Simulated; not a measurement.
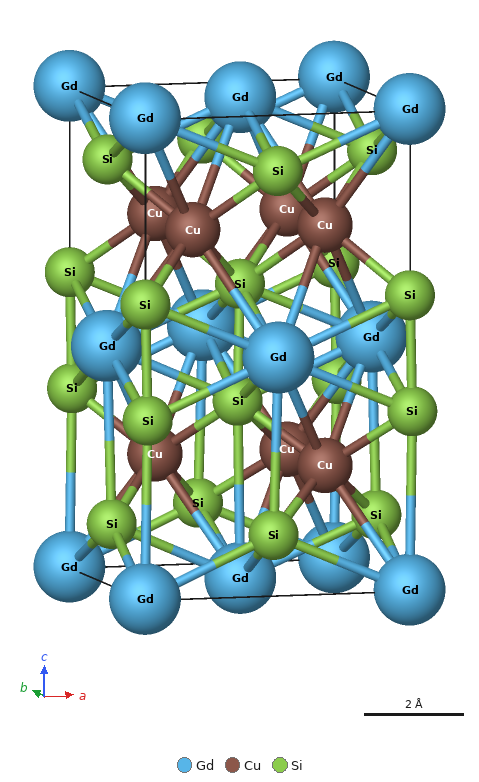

*The structure as given in the input (ball-and-stick view of the cell of the calculation, seen slightly off an axis). An atom can appear more than once, as a periodic image.*

**Run report: Gd4Cu7Si8, single-point calculation (part 1 of 2)**

Gd4Cu7Si8 (defect cell, 19 atoms in the cell), computed with DFT, PBEsol, plane waves, PAW, spin-polarised.

**The program's output**
```
Engine: dft, aarch64-unknown-linux-gnu
Pseudopotentials: kind: paw
Pseudopotential: Gd, paw, valence charge 18, recommended cutoff 420 eV (normal), Gd.paw
Pseudopotential: Cu, paw, valence charge 19, recommended cutoff 420 eV (normal), Cu.paw
Pseudopotential: Si, paw, valence charge 4, recommended cutoff 420 eV (normal), Si.paw
Functional definition: PBEsol
  exchange = pbesol_x
  correlation = pbesol_c
Crystal: 19 atoms, lattice volume = 308.366 Å³
Basis set: ecut = 420 eV, 6005 PW (Γ), exchange–correlation on 80×80×144 points (8 copies of the dense FFT grid, shifted against one another)
Bands: 161, of which v1, the nominal top of the filled ones, is band 119 counted from 1 (118 counted from 0)
Symmetry: 1 space group operations
Space group: P1 (ITA 1), of the structure as read, at distance tolerance 6.8e-5 Å
Magnetic group: BNS 1.1 (UNI 1), of the structure as read, at distance tolerance 6.8e-5 Å
k-points: 1
Non-local potential: Gd, projectors of the file, l = 0: 3, l = 1: 2, l = 2: 2, l = 3: 3
Non-local potential: Cu, projectors of the file, l = 0: 3, l = 1: 2, l = 2: 3, l = 3: 1
Non-local potential: Si, projectors of the file, l = 0: 2, l = 1: 2, l = 2: 2
PAW form: soft (Blöchl's): semilocal exchange-correlation on the pseudo side does not see the compensation charge
PAW frozen core: Gd, regenerated for the run's functional, and the local potential with it (the file was generated under x = pbe(κ = 0.804, μ = 0.2195149727645171), c = pbe(β = 0.06672455060314922))
PAW frozen core: Cu, regenerated for the run's functional, and the local potential with it (the file was generated under x = pbe(κ = 0.804, μ = 0.2195149727645171), c = pbe(β = 0.06672455060314922))
PAW frozen core: Si, regenerated for the run's functional, and the local potential with it (the file was generated under x = pbe(κ = 0.804, μ = 0.2195149727645171), c = pbe(β = 0.06672455060314922))
PAW one-centre angular grid: Gd, 590 points (default); XC on 64 Gauss nodes
PAW one-centre angular grid: Cu, 590 points (default); XC on 64 Gauss nodes
PAW one-centre angular grid: Si, 110 points (default); XC on 64 Gauss nodes
Initial density: superposition of atomic densities (chi_scale 0.1, normalization cell, long waves kept (reshape's long-wave potential 0.10 eV rms))
Starting moments: Σ|m| = 30.6 μB on 4 of 19 sites
Initial wavefunctions: pseudopotential atomic-orbital guess
Functional: x = pbesol(κ = 0.804, μ = 0.12345679012345678), c = pbesol(β = 0.046)
SCF iter   1: F=—  HF=-88151.585869 eV  |F-HF|=—  |Δ(HF+E_count)|=         —  Δρ=7.63e-1 (↑5.33e-1 ↓7.63e-1)  dr2=5.57e3  dr2_m=1.18e2  M=6.560 μB ∫|m|=6.995 μB  β_m=0.02  ethr=3.10e-3  ⟨swp⟩=5.0  Hψ=1207  notcnv=0  defer=9
Mixer restart at iter 1: flushing history
preconditioner: auto → Resta (q_TF=auto, 2.611 Å⁻¹)  ε∞=11.0  [insulator: Δε(μ)=0.071 eV  Ē_g=8.795 eV  σ=0.050 eV  W_gap=0.68  n_scr=108 (ndim 8)  ℏωp=27.8 eV  f_vac=0.000  D(μ)=39.88/eV (n_scr^D=610)  ε∞_Penn≈11.0]
spin=Collinear: Resta preconditioning applied to the charge; magnetization (m = ρ↑ − ρ↓) channel mixes plain (no charge-response kernel on spin).
SCF iter   2: F=—  HF=-88051.172316 eV  |F-HF|=—  |Δ(HF+E_count)|=    1.00e2  Δρ=3.09e-1 (↑3.09e-1 ↓2.66e-1)  dr2=9.36e2  dr2_m=2.08e1  M=20.733 μB ∫|m|=24.153 μB  β_m=0.12  ethr=3.10e-3  ⟨swp⟩=3.5  Hψ=618  notcnv=0  defer=47
Mixer restart at iter 2: flushing history
preconditioner: auto → Kerker (q_TF=auto, 2.611 Å⁻¹)  [metal: Δε(μ)=0.045 eV  Ē_g=7.995 eV  σ=0.050 eV  W_gap=0.45  n_scr=108 (ndim 8)  ℏωp=27.8 eV  f_vac=0.000  D(μ)=89.33/eV (n_scr^D=1998)]
spin=Collinear: Kerker preconditioning applied to the charge; magnetization (m = ρ↑ − ρ↓) channel mixes plain (no charge-response kernel on spin).
SCF iter   3: F=—  HF=-88019.557202 eV  |F-HF|=—  |Δ(HF+E_count)|=    3.16e1  Δρ=1.87e-1 (↑9.69e-2 ↓1.87e-1)  dr2=4.84e1  dr2_m=5.30e1  M=29.276 μB ∫|m|=30.170 μB  β_m=0.24  ethr=3.10e-3  ⟨swp⟩=4.0  Hψ=818  notcnv=0  defer=47
Mixer restart at iter 3: flushing history
SCF iter   4: F=—  HF=-88014.762349 eV  |F-HF|=—  |Δ(HF+E_count)|=    4.79e0  Δρ=1.50e-1 (↑8.48e-2 ↓1.50e-1)  dr2=3.65e1  dr2_m=3.57e1  M=29.831 μB ∫|m|=30.524 μB  β_m=0.50  ethr=3.10e-3  ⟨swp⟩=3.5  Hψ=479  notcnv=0  defer=43
Mixer restart at iter 4: flushing history
SCF iter   5: F=—  HF=-88008.048983 eV  |F-HF|=—  |Δ(HF+E_count)|=    6.71e0  Δρ=8.24e-2 (↑5.13e-2 ↓8.24e-2)  dr2=2.56e1  dr2_m=1.03e1  M=29.392 μB ∫|m|=30.217 μB  β_m=1.00  ethr=3.10e-3  ⟨swp⟩=3.0  Hψ=719  notcnv=0  defer=43
SCF iter   6: F=—  HF=-88001.740847 eV  |F-HF|=—  |Δ(HF+E_count)|=    6.31e0  Δρ=2.47e-2 (↑1.65e-2 ↓2.47e-2)  dr2=8.05e0  dr2_m=1.43e-1  M=29.460 μB ∫|m|=30.349 μB  β_m=0.30  ethr=3.10e-3  ⟨swp⟩=3.5  Hψ=580  notcnv=0  defer=43
Mixer restart at iter 6: flushing history
spin-set hold released at iteration 6 (site moments contracting): the magnetisation degrees of freedom join the quasi-Newton model from the next iteration; the mixer history was flushed
SCF iter   7: F=—  HF=-88006.652147 eV  |F-HF|=—  |Δ(HF+E_count)|=    4.91e0  Δρ=1.21e-2 (↑1.16e-2 ↓1.21e-2)  dr2=6.44e0  dr2_m=1.03e-2  M=29.037 μB ∫|m|=29.995 μB  β_m=0.57  ethr=3.10e-3  ⟨swp⟩=2.5  Hψ=515  notcnv=0  defer=43
SCF iter   8: F=—  HF=-88015.572737 eV  |F-HF|=—  |Δ(HF+E_count)|=    8.92e0  Δρ=4.79e-2 (↑4.17e-2 ↓4.79e-2)  dr2=1.80e1  dr2_m=1.10e-1  M=30.462 μB ∫|m|=30.933 μB  β_m=0.43  ethr=2.72e-3  ⟨swp⟩=4.0  Hψ=882  notcnv=0  defer=40
SCF iter   9: F=—  HF=-88011.640313 eV  |F-HF|=—  |Δ(HF+E_count)|=    3.93e0  Δρ=2.05e-2 (↑9.11e-3 ↓2.05e-2)  dr2=2.04e0  dr2_m=2.78e-1  M=30.801 μB ∫|m|=31.254 μB  β_m=0.57  ethr=2.72e-3  ⟨swp⟩=3.5  Hψ=674  notcnv=0  defer=42
SCF iter  10: F=—  HF=-88011.528501 eV  |F-HF|=—  |Δ(HF+E_count)|=   1.12e-1  Δρ=1.50e-2 (↑1.04e-2 ↓1.50e-2)  dr2=1.32e0  dr2_m=1.25e-1  M=30.956 μB ∫|m|=31.396 μB  β_m=0.78  ethr=8.62e-4  ⟨swp⟩=3.0  Hψ=628  notcnv=0  defer=43
SCF iter  11: F=—  HF=-88011.471567 eV  |F-HF|=—  |Δ(HF+E_count)|=   5.69e-2  Δρ=8.82e-3 (↑8.74e-3 ↓8.82e-3)  dr2=7.13e-1  dr2_m=4.24e-3  M=30.990 μB ∫|m|=31.496 μB  β_m=0.61  ethr=5.58e-4  ⟨swp⟩=3.5  Hψ=493  notcnv=0  defer=43
SCF iter  12: F=—  HF=-88011.322894 eV  |F-HF|=—  |Δ(HF+E_count)|=   1.49e-1  Δρ=2.88e-3 (↑2.73e-3 ↓2.88e-3)  dr2=5.91e-2  dr2_m=2.88e-3  M=30.886 μB ∫|m|=31.369 μB  β_m=0.58  ethr=3.01e-4  ⟨swp⟩=3.0  Hψ=570  notcnv=0  defer=43
SCF iter  13: F=—  HF=-88011.321399 eV  |F-HF|=—  |Δ(HF+E_count)|=   1.49e-3  Δρ=1.61e-3 (↑1.17e-3 ↓1.61e-3)  dr2=3.32e-2  dr2_m=1.30e-3  M=30.899 μB ∫|m|=31.374 μB  β_m=0.67  ethr=2.50e-5  ⟨swp⟩=2.0  Hψ=546  notcnv=0  defer=43
SCF iter  14: F=—  HF=-88011.320301 eV  |F-HF|=—  |Δ(HF+E_count)|=   1.10e-3  Δρ=1.14e-3 (↑7.46e-4 ↓1.14e-3)  dr2=1.29e-2  dr2_m=4.26e-4  M=30.838 μB ∫|m|=31.325 μB  β_m=0.64  ethr=1.40e-5  ⟨swp⟩=2.0  Hψ=464  notcnv=0  defer=43
SCF iter  15: F=—  HF=-88011.318724 eV  |F-HF|=—  |Δ(HF+E_count)|=   1.58e-3  Δρ=6.72e-4 (↑4.72e-4 ↓6.72e-4)  dr2=2.63e-3  dr2_m=2.86e-4  M=30.872 μB ∫|m|=31.360 μB  β_m=0.63  ethr=5.43e-6  ⟨swp⟩=2.0  Hψ=425  notcnv=0  defer=43
SCF iter  16: F=—  HF=-88011.318769 eV  |F-HF|=—  |Δ(HF+E_count)|=   4.49e-5  Δρ=5.56e-4 (↑4.77e-4 ↓5.56e-4)  dr2=2.16e-3  dr2_m=5.52e-5  M=30.859 μB ∫|m|=31.350 μB  β_m=0.48  ethr=1.11e-6  ⟨swp⟩=2.0  Hψ=512  notcnv=0  defer=43
SCF iter  17: F=—  HF=-88011.318404 eV  |F-HF|=—  |Δ(HF+E_count)|=   3.66e-4  Δρ=1.43e-4 (↑1.43e-4 ↓1.21e-4)  dr2=1.98e-4  dr2_m=1.24e-5  M=30.856 μB ∫|m|=31.350 μB  β_m=0.62  ethr=9.13e-7  ⟨swp⟩=2.0  Hψ=409  notcnv=0  defer=43
SCF iter  18: F=—  HF=-88011.318467 eV  |F-HF|=—  |Δ(HF+E_count)|=   6.29e-5  Δρ=7.23e-5 (↑7.23e-5 ↓6.61e-5)  dr2=4.53e-5  dr2_m=1.57e-6  M=30.858 μB ∫|m|=31.352 μB  β_m=0.72  ethr=8.35e-8  ⟨swp⟩=2.0  Hψ=413  notcnv=0  defer=43
SCF iter  19: F=—  HF=-88011.318371 eV  |F-HF|=—  |Δ(HF+E_count)|=   9.59e-5  Δρ=9.55e-5 (↑8.33e-5 ↓9.55e-5)  dr2=7.44e-5  dr2_m=3.28e-7  M=30.859 μB ∫|m|=31.354 μB  β_m=0.72  ethr=1.91e-8  ⟨swp⟩=2.0  Hψ=539  notcnv=0  defer=43
SCF iter  20: F=—  HF=-88011.318366 eV  |F-HF|=—  |Δ(HF+E_count)|=   4.46e-6  Δρ=7.10e-5 (↑6.15e-5 ↓7.10e-5)  dr2=3.82e-5  dr2_m=2.81e-7  M=30.858 μB ∫|m|=31.353 μB  β_m=0.52  ethr=1.91e-8  ⟨swp⟩=2.0  Hψ=513  notcnv=0  defer=43
SCF iter  21: F=—  HF=-88011.318360 eV  |F-HF|=—  |Δ(HF+E_count)|=   6.04e-6  Δρ=2.84e-5 (↑2.47e-5 ↓2.84e-5)  dr2=6.91e-6  dr2_m=4.90e-8  M=30.858 μB ∫|m|=31.353 μB  β_m=0.41  ethr=1.61e-8  ⟨swp⟩=2.0  Hψ=495  notcnv=0  defer=43
SCF iter  22: F=—  HF=-88011.318359 eV  |F-HF|=—  |Δ(HF+E_count)|=   8.82e-7  Δρ=1.49e-5 (↑1.04e-5 ↓1.49e-5)  dr2=2.41e-6  dr2_m=5.57e-8  M=30.858 μB ∫|m|=31.352 μB  β_m=0.38  ethr=2.92e-9  ⟨swp⟩=2.0  Hψ=408  notcnv=0  defer=43
SCF iter  23: F=—  HF=-88011.318359 eV  |F-HF|=—  |Δ(HF+E_count)|=   2.17e-7  Δρ=4.97e-6 (↑4.35e-6 ↓4.97e-6)  dr2=6.39e-7  dr2_m=1.48e-8  M=30.858 μB ∫|m|=31.352 μB  β_m=0.69  ethr=1.02e-9  ⟨swp⟩=2.0  Hψ=374  notcnv=0  defer=43
SCF iter  24: F=—  HF=-88011.318359 eV  |F-HF|=—  |Δ(HF+E_count)|=   1.17e-7  Δρ=8.44e-6 (↑7.78e-6 ↓8.44e-6)  dr2=6.46e-7  dr2_m=1.31e-9  M=30.858 μB ∫|m|=31.352 μB  β_m=0.57  ethr=2.70e-10  ⟨swp⟩=2.0  Hψ=499  notcnv=0  defer=43
SCF iter  25: F=—  HF=-88011.318359 eV  |F-HF|=—  |Δ(HF+E_count)|=   7.51e-8  Δρ=5.30e-6 (↑5.16e-6 ↓5.30e-6)  dr2=2.64e-7  dr2_m=3.09e-9  M=30.858 μB ∫|m|=31.352 μB  β_m=0.46  ethr=2.70e-10  ⟨swp⟩=2.0  Hψ=504  notcnv=0  defer=43
SCF iter  26: F=-88011.318359 eV  HF=-88011.318359 eV  |F-HF|=1.74e-8  |Δ(HF+E_count)|=   4.65e-8  Δρ=2.01e-6 (↑1.50e-6 ↓2.01e-6)  dr2=2.68e-8  dr2_m=7.64e-10  M=30.858 μB ∫|m|=31.352 μB  ethr=4.22e-11  ⟨swp⟩=11.5  Hψ=1718  notcnv=0
SCF 1 converged in 26 iterations: F = -88011.318359 eV  dr2 = 2.68e-8
  greatest PAW one-centre occupation: 1.000 electrons in one spin orbital (limit 2), on the Cu atom at site 5 (counted from 0), in its partial waves of l = 0
```

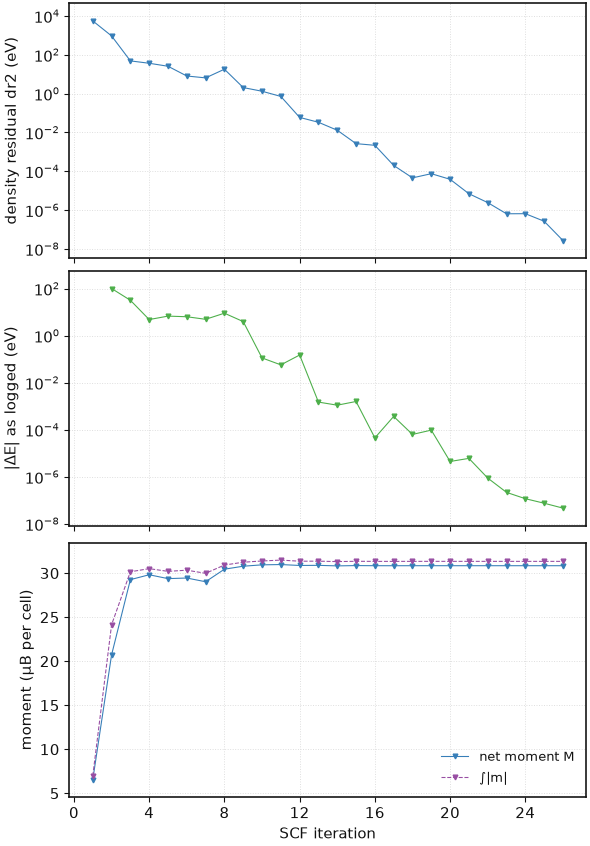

*Convergence of the self-consistent field: density residual dr2, size of the energy change and magnetic moment against the SCF iteration.*

The residual comes down, with one marked jump up, by a factor of about 3, at step 8. The net moment goes from 6.6 to 30.9 μB per cell.

```
SCF converged after 26 iterations
Magnetization: 30.8578 μB (133.9289 up, 103.0711 down)
Absolute magnetization: 31.3807 μB (∫|ρ↑−ρ↓|, with the PAW one-centre terms)
Spin contamination: 0.4846 ħ² per cell (⟨S²⟩ above its minimum at these occupations)
Per-site moments (μB) at R_I (Å): [(7.066203255293069, 1.2365376874544567), (7.066367107819857, 1.236619560068037), (7.066202419316525, 1.2364602482493567), (7.066370613069156, 1.2366848729528792), (0.07344642517176934, 0.9811693972402932), (0.07625364569234837, 0.9919020720325002), (0.07344084320192104, 0.981131487763221), (0.06752508794338583, 0.9588738842371122), (0.07538794082520643, 0.9820147639789782), (0.06751919245084559, 0.9588894808419465), (0.044056930650852054, 0.9803266076377933), (0.003939691525798998, 0.9588738842371122), (0.029346880216019125, 0.9803542053298936), (0.003981782674244992, 0.9589186290645787), (0.029329486119008662, 0.9803266076377933), (0.02932693605432015, 0.9803475131137679), (0.003997363822786934, 0.9588989471435122), (0.02933743629686845, 0.9803765039994186), (0.003932975166464893, 0.9589009251527039)]
Free energy (F): -88011.318359 eV
Harris-Foulkes:  -88011.318359 eV  (|F-HF|=1.74e-8)
```

The run behind this (19 atoms in its input) took 4 s of wall time on 8 threads of Arm Neoverse V1, with a peak memory of 0.79 GiB. Command: `dft run input.yaml --threads 8 --pin off --max-ram 14336MiB --backend cpu --events-out ev --progress --plain --runs-dir out`. The host was shared, so the time is rough. The program was a development build.
